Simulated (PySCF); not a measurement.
## Geometry relaxation, with input and output: AlH₃SeO

The run: geometry relaxation of AlH₃SeO. Method and program: RKS PBE0-D4/def2-TZVP, density fitting (PySCF 2.14.0).

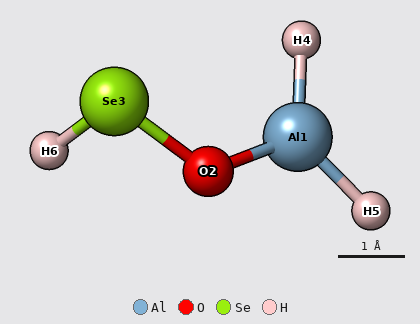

*The starting structure (ball-and-stick view, seen at a tilt; atoms are numbered from 1 in the order of the input). Sticks mark near contacts.*

Bond lengths as drawn: Al–H 1.59 Å, Al–O 1.74 Å, H–Se 1.49 Å and O–Se 1.84 Å.

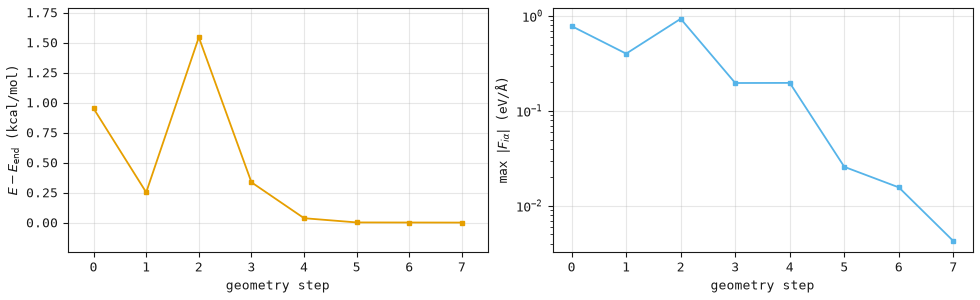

*Progress of the relaxation, step by step (the first geometry is step 0 here and step 1 in the log).*

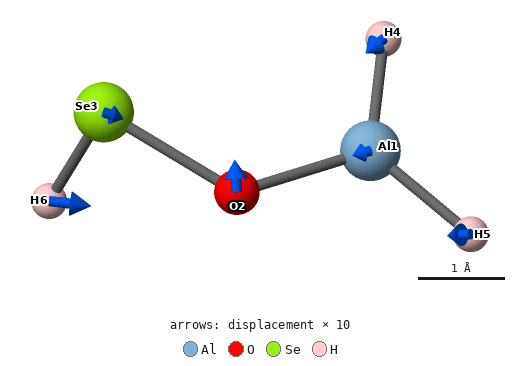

*The starting structure with the displacements as blue arrows, magnified 10 times (ball-and-stick view, seen at a tilt). The two geometries are laid on each other by the best rigid fit.*

The atom that moves furthest after the best rigid fit is H6 (0.050 Å). Largest moves by element: H 0.050 Å, O 0.038 Å, Se 0.026 Å, Al 0.023 Å. Among the contacts that change: O2–Se3 1.836 → 1.791 Å, Al1–O2 1.742 → 1.710 Å, Se3–H6 1.494 → 1.475 Å, Al1–H4 1.594 → 1.580 Å. Over 7 geometry steps the energy falls by 0.95 kcal/mol. Largest force component: 0.78 eV/Å at the start, 0.0043 eV/Å at the end. (Atoms are counted from 1 in the order of the input.)

The input and output of the run follow.

### Input file
```python
import json, numpy as np
from pyscf import gto, scf, dft, mp, cc
EV, BOHR = 27.211386245988, 0.529177210903
mol = gto.M(atom="""
Al -0.804123 -0.240103 -0.848375
O -0.217150 0.662668 0.520470
Se 0.802006 -0.055079 1.868223
H -0.440547 -1.782290 -1.022476
H -1.712654 0.635829 -1.820167
H 2.043687 0.708419 1.538797
""", basis="def2-tzvp", charge=0, spin=0, max_memory=4335, verbose=0)
def mean_field(mol, dm=None):
    mf = dft.RKS(mol, xc="pbe0").density_fit()
    mf.conv_tol = 1e-9; mf.grids.level = 4
    mf.kernel(dm0=dm)
    if not mf.converged: mf = mf.newton().run(mf.mo_coeff, mf.mo_occ)
    assert mf.converged
    return mf
def d4(mol):
    from pyscf.dispersion.dftd4 import DFTD4Dispersion
    real = gto.M(atom=[(mol.atom_pure_symbol(i), mol.atom_coord(i)) for i in range(6)], unit='B', charge=mol.charge, spin=None, basis='def2-svp', verbose=0)
    r = DFTD4Dispersion(real, xc="pbe0", atm=True).get_dispersion(grad=True); return r["energy"], r["gradient"]
def energy_and_gradient(mol, dm=None):
    mf = mean_field(mol, dm); e, g = d4(mol)
    return mf, (mf.e_tot + e) * EV, (mf.nuc_grad_method().kernel()[:6] + g) * EV / BOHR
out = {}
# rational-function steps on a BFGS-updated Hessian; the first Hessian (eV/A^2) comes from GFN2-xTB
H = np.load("h0.npy"); x = mol.atom_coords(unit="A").ravel(); dm = old = None; trust = 0.2; steps = []
for it in range(90):
    mol.set_geom_(x.reshape(-1, 3), unit="A"); mf, e, g = energy_and_gradient(mol, dm); g = g.ravel(); dm = mf.make_rdm1()
    print(f"relax step {it + 1}: E = {e:.6f} eV, largest force component {abs(g).max():.4f} eV/A", flush=True); steps.append([e, x.reshape(-1, 3).tolist(), (-g).reshape(-1, 3).tolist()])
    if abs(g).max() < 0.008: out['converged'] = True; break
    if old is not None:
        s, z = x - old[0], g - old[1]
        if s @ z > 1e-8: H = H + np.outer(z, z) / (s @ z) - np.outer(H @ s, H @ s) / (s @ H @ s)
        trust = max(0.03, trust / 2) if e > old[2] + 1e-4 else min(0.35, trust * 1.3)
    w, V = np.linalg.eigh(H); w = np.maximum(abs(w), 0.08); f = V.T @ g; M = np.diag(np.append(w, 0.0)); M[-1, :-1] = M[:-1, -1] = f
    dx = V @ (-f / (w - np.linalg.eigvalsh(M)[0])); big = np.linalg.norm(dx.reshape(-1, 3), axis=1).max(); dx *= min(1, trust / big)
    old = (x, g, e); x = x + dx
out.update(energy=e, forces=steps[-1][2], positions=steps[-1][1], steps=steps)
out['s2'] = mf.spin_square()[0]; out['nelec'] = mol.nelec
print(f"Total energy {out['energy']:.6f} eV, <S^2> {out['s2']:.4f}")
json.dump(out, open("out.json", "w"), default=float)
```

Command:
```bash
OMP_NUM_THREADS=2 python run.py
```

### Log
```
relax step 1: E = -74030.603613 eV, largest force component 0.7830 eV/A
relax step 2: E = -74030.633940 eV, largest force component 0.4015 eV/A
relax step 3: E = -74030.577922 eV, largest force component 0.9355 eV/A
relax step 4: E = -74030.630306 eV, largest force component 0.1969 eV/A
relax step 5: E = -74030.643274 eV, largest force component 0.1975 eV/A
relax step 6: E = -74030.644801 eV, largest force component 0.0258 eV/A
relax step 7: E = -74030.644828 eV, largest force component 0.0156 eV/A
relax step 8: E = -74030.644854 eV, largest force component 0.0043 eV/A
Total energy -74030.644854 eV, <S^2> 0.0000
```

### Trajectory as extended XYZ (Å, eV, eV/Å), 8 frames, from step=1 to step=8
```
6
Properties=species:S:1:pos:R:3:forces:R:3 step=1 energy=-74030.60361
Al   -0.8041   -0.2401   -0.8484    0.1734   0.3097   0.4278
O    -0.2172    0.6627    0.5205    0.2862  -0.7034   0.1463
Se    0.8020   -0.0551    1.8682   -0.1960   0.5276  -0.7830
H    -0.4405   -1.7823   -1.0225   -0.0423   0.2037   0.0330
H    -1.7127    0.6358   -1.8202    0.1247  -0.1388   0.1119
H     2.0437    0.7084    1.5388   -0.3462  -0.1988   0.0633
6
Properties=species:S:1:pos:R:3:forces:R:3 step=2 energy=-74030.63394
Al   -0.7860   -0.2228   -0.8195   -0.0598  -0.0049  -0.1157
O    -0.2235    0.6612    0.5252   -0.1489   0.1595  -0.1119
Se    0.7749   -0.0739    1.7990    0.0591  -0.2278   0.4015
H    -0.4083   -1.7408   -0.9685    0.0170  -0.0998  -0.0174
H    -1.6761    0.6233   -1.7925   -0.0895   0.0549  -0.1174
H     1.9894    0.6823    1.4896    0.2218   0.1187  -0.0397
6
Properties=species:S:1:pos:R:3:forces:R:3 step=3 energy=-74030.57792
Al   -0.8163   -0.2630   -0.8715    0.0267  -0.1838  -0.0246
O    -0.1647    0.4578    0.5079    0.5241   0.2148   0.9355
Se    0.8170    0.0817    1.9925   -0.5189   0.0528  -0.8660
H    -0.5241   -1.7860   -1.1452   -0.0151  -0.0945  -0.0586
H    -1.6875    0.6858   -1.7831    0.0153   0.0062   0.0172
H     2.0440    0.7561    1.5269   -0.0315   0.0036  -0.0046
6
Properties=species:S:1:pos:R:3:forces:R:3 step=4 energy=-74030.63031
Al   -0.8129   -0.2321   -0.8521    0.0548  -0.0739   0.0524
O    -0.1911    0.5334    0.5379    0.0785   0.1183   0.1149
Se    0.8198   -0.0189    1.9103   -0.1041  -0.0302  -0.1969
H    -0.4902   -1.7586   -1.1073   -0.0096   0.0058  -0.0063
H    -1.6964    0.6886   -1.7860    0.0406  -0.0167   0.0556
H     2.0393    0.7200    1.5232   -0.0589  -0.0027  -0.0189
6
Properties=species:S:1:pos:R:3:forces:R:3 step=5 energy=-74030.64327
Al   -0.7778   -0.2614   -0.8313   -0.0463   0.0069  -0.0666
O    -0.2194    0.6538    0.4977    0.1008  -0.0627   0.1975
Se    0.7655    0.0092    1.8577   -0.0351   0.1033  -0.1470
H    -0.4267   -1.7955   -0.9552    0.0098  -0.0063   0.0134
H    -1.6525    0.5763   -1.8400   -0.0093  -0.0090  -0.0294
H     1.9896    0.7569    1.5070   -0.0194  -0.0327   0.0317
6
Properties=species:S:1:pos:R:3:forces:R:3 step=6 energy=-74030.64480
Al   -0.7778   -0.2661   -0.8336    0.0021   0.0258   0.0061
O    -0.2265    0.6485    0.5036   -0.0100  -0.0153  -0.0198
Se    0.7654    0.0236    1.8577   -0.0131  -0.0128   0.0097
H    -0.4120   -1.7987   -0.9411   -0.0007   0.0008   0.0029
H    -1.6493    0.5553   -1.8615    0.0083  -0.0092   0.0091
H     1.9866    0.7725    1.5095    0.0144   0.0104  -0.0079
6
Properties=species:S:1:pos:R:3:forces:R:3 step=7 energy=-74030.64483
Al   -0.7776   -0.2637   -0.8330    0.0030  -0.0144  -0.0062
O    -0.2255    0.6434    0.5065    0.0004   0.0156   0.0099
Se    0.7703    0.0187    1.8574    0.0127   0.0007   0.0026
H    -0.4128   -1.7961   -0.9441   -0.0004  -0.0037  -0.0005
H    -1.6482    0.5591   -1.8576   -0.0055   0.0064  -0.0066
H     1.9910    0.7697    1.5056   -0.0094  -0.0048   0.0008
6
Properties=species:S:1:pos:R:3:forces:R:3 step=8 energy=-74030.64485
Al   -0.7757   -0.2647   -0.8322    0.0021  -0.0041  -0.0015
O    -0.2255    0.6456    0.5070   -0.0002  -0.0004   0.0031
Se    0.7714    0.0191    1.8570    0.0037   0.0043  -0.0040
H    -0.4112   -1.7978   -0.9397   -0.0015   0.0029   0.0001
H    -1.6449    0.5568   -1.8603    0.0008   0.0002   0.0010
H     1.9916    0.7699    1.5041   -0.0041  -0.0031   0.0013
```

### Summary

| quantity | value |
| --- | --- |
| outcome | converged |
| total energy | −74030.6449 eV |
| largest force (length of the vector) at the end | 0.007 eV/Å |
| hardware | 2 threads of Intel Xeon @ 2.60GHz, 23 GiB of memory available, shared host |
| wall time | 69 s (CPU time 2.1 min) |
| peak memory | 1.2 GiB |
